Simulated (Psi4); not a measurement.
# C2H6S (ethanethiol) at wB97X/def2-SVPD

Aim: the energy change on altering one bond length of C2H6S (ethanethiol) at wB97X/def2-SVPD, from 2 runs. 

Program for the calculation: Psi4 1.11.

3 further runs of the same task are left out: 3 set aside as unsound or not needed.

### Step 1. Starting point

C2H6S: 9 atoms, total charge 0, spin state singlet. As SMILES, `CCS`. The coordinates come from a PBE0-D4/def2-TZVP relaxation. This is one conformer, not always the lowest.

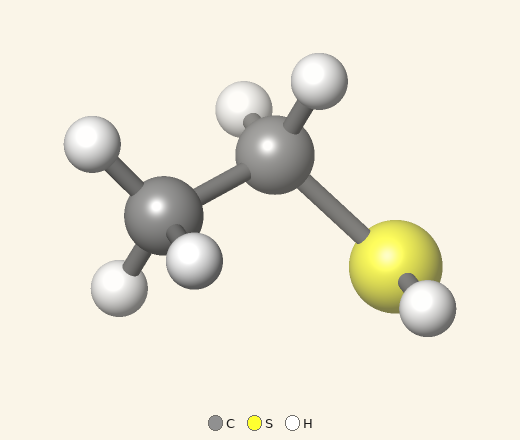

Viewed from a chosen angle; carbon grey, sulfur yellow, hydrogen white.

### Step 2. A single-point energy at wB97X/def2-SVPD

The input, job.py:

```python
import psi4

psi4.set_memory('1600 MB')
psi4.set_num_threads(1)
psi4.core.set_output_file('output.dat', False)

m = psi4.geometry("""
0 1
C     -0.681060     0.352580    -0.582130
C      0.639520    -0.221900    -0.114960
S      0.539160    -1.132170     1.449440
H     -1.434960    -0.430450    -0.679020
H     -0.564240     0.844440    -1.552390
H     -1.058220     1.094540     0.125580
H      1.015160    -0.960450    -0.827390
H      1.403980     0.552440    -0.028340
H      0.140660    -0.099050     2.209210
units angstrom
symmetry c1
no_reorient
no_com
""")

psi4.set_options({
    'basis': 'def2-SVPD',
    'reference': 'rks',
    'puream': True,
    'e_convergence': 1e-09,
    'd_convergence': 1e-08,
    'scf_type': 'pk',
    'dft_radial_points': 99,
    'dft_spherical_points': 590,
})

result, w = psi4.energy("wb97x", return_wfn=True)
print('E =', round(result, 9))
```

On the command line:

```console
$ python job.py
```

output.dat:

```text
[...]
  Running in c1 symmetry.
[...]
  Nuclear repulsion =  107.631681041256996
[...]
  Multiplicity = 1
[...]
  Nalpha       = 17
  Nbeta        = 17
[...]
    Number of basis functions: 115
[...]
   @RKS iter   1:  -477.70195077697781   -3.00704e-01   3.90869e-03 ADIIS/DIIS
[...]
   @RKS iter  11:  -477.81841232055632   -2.13163e-11   8.07541e-09 DIIS
[...]
    Orbital Energies [Eh]
    ---------------------
    Doubly Occupied:
       1A    -88.827456     2A    -10.306468     3A    -10.273147
       4A     -8.030540     5A     -5.999140     6A     -5.995030
       7A     -5.988026     8A     -0.935287     9A     -0.830308
      10A     -0.726295    11A     -0.586388    12A     -0.548395
      13A     -0.519635    14A     -0.484050    15A     -0.460469
      16A     -0.424764    17A     -0.339102
[...]
  @RKS Final Energy:  -477.81841232055632
   => Energetics <=
    Nuclear Repulsion Energy =            107.6316810412569964
    One-Electron Energy =                -869.3109555274359082
    Two-Electron Energy =                 312.1690206943743533
    DFT Exchange-Correlation Energy =     -28.3081585287517825
    Empirical Dispersion Energy =           0.0000000000000000
    VV10 Nonlocal Energy =                  0.0000000000000000
    Total Energy =                       -477.8184123205563196
[...]
 Multipole Moments:
 ------------------------------------------------------------------------------------
     Multipole            Electronic (a.u.)      Nuclear  (a.u.)        Total (a.u.)
 ------------------------------------------------------------------------------------
 L = 1.  Multiply by 2.5417464519 to convert [e a0] to [Debye]
 Dipole X            :        -14.9783200           14.8904750           -0.0878450
 Dipole Y            :         31.4173962          -30.8576592            0.5597371
 Dipole Z            :        -34.9039761           34.4991236           -0.4048525
 Magnitude           :                                                    0.6963677
[...]
```

Standard output:

```text
E = -477.818412321
```

Run time: 25 s. Hardware: 1 thread of Intel Xeon 6975P-C (Granite Rapids), shared host; peak memory 0.85 GiB.

### Step 3. The distorted shape, same level

The input, input.json:

```json
{
 "schema_name": "qcschema_input",
 "schema_version": 1,
 "molecule": {
  "schema_name": "qcschema_molecule",
  "schema_version": 2,
  "symbols": ["C", "C", "S", "H", "H", "H", "H", "H", "H"],
  "geometry": [-3.28343316, 1.53476375, -1.80632117, 1.20851765, -0.41933023, -0.21724292, 1.01886474, -2.13949123, 2.73904463, -4.70809768, 0.0550515, -1.98941674, -3.06267535, 2.46424444, -3.63984684, -3.99616226, 2.93686494, -0.4689431, 1.91837437, -1.81498746, -1.5635405, 2.65313768, 1.0439603, -0.05355484, 0.26580888, -0.18717737, 4.17480185],
  "molecular_charge": 0,
  "molecular_multiplicity": 1,
  "fix_symmetry": "c1",
  "fix_com": true,
  "fix_orientation": true
 },
 "driver": "energy",
 "model": {
  "method": "wb97x",
  "basis": "def2-SVPD"
 },
 "keywords": {
  "puream": true,
  "e_convergence": 1e-09,
  "d_convergence": 1e-08,
  "scf_type": "pk",
  "dft_radial_points": 99,
  "dft_spherical_points": 590,
  "scf_properties": ["QUADRUPOLE", "LOWDIN_CHARGES", "MULLIKEN_CHARGES"]
 }
}
```

On the command line:

```console
$ psi4 --qcschema input.json -n 1 --memory 1600MB
```

stdout, shortened:

```text
[...]
  Running in c1 symmetry.
[...]
  Nuclear repulsion =   91.945775809074348
[...]
  Multiplicity = 1
[...]
  Nalpha       = 17
  Nbeta        = 17
[...]
    Number of basis functions: 115
[...]
   @RKS iter   1:  -477.49469790032651   -8.30318e-01   4.16186e-03 ADIIS/DIIS
[...]
   @RKS iter  13:  -477.64887425105246   -5.57066e-12   3.77090e-09 DIIS
[...]
  @RKS Final Energy:  -477.64887425105246
   => Energetics <=
    Nuclear Repulsion Energy =             91.9457758090743482
    One-Electron Energy =                -837.6806920491239907
    Two-Electron Energy =                 296.2199384917591374
    DFT Exchange-Correlation Energy =     -28.1338965027619352
    Empirical Dispersion Energy =           0.0000000000000000
    VV10 Nonlocal Energy =                  0.0000000000000000
    Total Energy =                       -477.6488742510524617
[...]
 Multipole Moments:
 ------------------------------------------------------------------------------------
     Multipole            Electronic (a.u.)      Nuclear  (a.u.)        Total (a.u.)
 ------------------------------------------------------------------------------------
 L = 1.  Multiply by 2.5417464519 to convert [e a0] to [Debye]
 Dipole X            :          3.0641363           -3.0772716           -0.0131353
 Dipole Y            :         23.4316526          -23.0413022            0.3903504
 Dipole Z            :        -28.2347608           28.1428294           -0.0919314
 Magnitude           :                                                    0.4012448
 L = 2.  Multiply by 1.3450342976 to convert [e a0^2] to [Debye ang]
 Quadrupole XX       :       -168.4280892          148.3634861          -20.0646031
 Quadrupole XY       :         87.9074162          -88.4583737           -0.5509574
[...]
  Mulliken Charges: (a.u.)
   Center  Symbol    Alpha    Beta     Spin     Total
       1     C     2.79428  2.79428  0.00000  0.41144
       2     C     2.87954  2.87954  0.00000  0.24092
       3     S     8.15775  8.15775  0.00000 -0.31550
       4     H     0.56650  0.56650  0.00000 -0.13301
       5     H     0.56209  0.56209  0.00000 -0.12418
       6     H     0.57081  0.57081  0.00000 -0.14163
       7     H     0.54934  0.54934  0.00000 -0.09867
       8     H     0.52910  0.52910  0.00000 -0.05819
       9     H     0.39059  0.39059  0.00000  0.21882
   Total alpha = 17.00000, Total beta = 17.00000, Total charge = -0.00000
[...]
```

The result, in JSON:

```text
{
 "driver": "energy",
 "model": {
  "method": "wb97x",
  "basis": "def2-SVPD"
 },
 "success": true,
 "return_result": -477.64887425105246,
 "properties": {
  "calcinfo_nbasis": 115,
  "calcinfo_nmo": 115,
  "calcinfo_nalpha": 17,
  "calcinfo_nbeta": 17,
  "calcinfo_natom": 9,
  "nuclear_repulsion_energy": 91.94577580907435,
  "return_energy": -477.64887425105246,
  "scf_one_electron_energy": -837.680692049124,
  "scf_two_electron_energy": 296.21993849175914,
  "scf_xc_energy": -28.133896502761935,
  "scf_dipole_moment": [-0.013135272535463649, 0.3903504089387475, -0.0919314098600772],
  "scf_total_energy": -477.64887425105246,
  "scf_iterations": 13
 }
}
```

Run time: 25 s. Hardware: 1 thread of Intel Xeon 6975P-C (Granite Rapids), shared host; peak memory 0.84 GiB.

### Step 4. What came out

Level: wB97X/def2-SVPD.

```
                                                         quantity          value
                                        first shape: total energy  -477.81841 Eh
                                       first shape: dipole moment         1.77 D
                                         first shape: HOMO energy       -9.23 eV
                                         first shape: LUMO energy        2.18 eV
                                       first shape: HOMO–LUMO gap       11.41 eV
                                    distorted shape: total energy  -477.64887 Eh
                                   distorted shape: dipole moment         1.02 D
                                     distorted shape: HOMO energy       -8.36 eV
                                     distorted shape: LUMO energy       -0.63 eV
                                   distorted shape: HOMO–LUMO gap        7.73 eV
energy change with the C1–C2 bond stretched from 1.514 to 2.725 Å       4.613 eV
```

**Reading.** With the C1–C2 bond stretched from 1.514 to 2.725 Å the energy rises by 4.61 eV (445 kJ/mol). The first shape isn't relaxed at this level, so the change isn't measured from a minimum. A restricted reference can't describe the breaking bond well at this length. Mulliken charges (distorted shape) run from -0.32 on S3 to +0.41 on C1; in a basis this large or diffuse they mean little.
